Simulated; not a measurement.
```xyz
5

C    -0.8389   -0.8089    0.6075
C     0.2530    0.2254    0.5121
F    -1.4277   -0.8910   -0.5589
F     1.4702   -0.3371    0.3731
O     0.0810    1.3840    0.7373
```

Geometry: B3LYP/6-31G*.

Level of theory: isolated molecule in a Gaussian basis; Kohn-Sham density functional theory, functional PBE0.

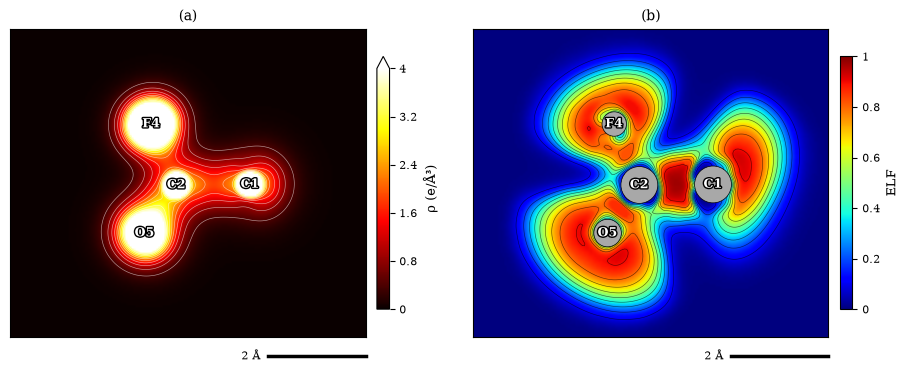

C2F2O (SMILES O=C(F)[C]F). (a) electron density; (b) ELF on the plane of atoms C1, C2 and F4. Grey discs cover the atomic cores in the ELF map.

### What does the map show?

- Atoms in the plane: C, F and O.
- C–O (1.19 Å): ρ is about 3.5 e/Å³ halfway; the ELF peaks at about 0.85 between the atoms; a multiple bond.
- C–C (1.51 Å): the density is about 1.9 e/Å³ at the midpoint; the ELF peaks at about 1 between the atoms, as expected for a shared electron pair.
- The ELF also peaks beside O5, C1 and F4, away from the bonds: lone-pair regions.

The run behind this (5 atoms in its input) took 10 s of wall time on one thread of Intel Xeon at 2.5 GHz (Skylake/Cascade Lake). The host was shared, and the program was a development build.
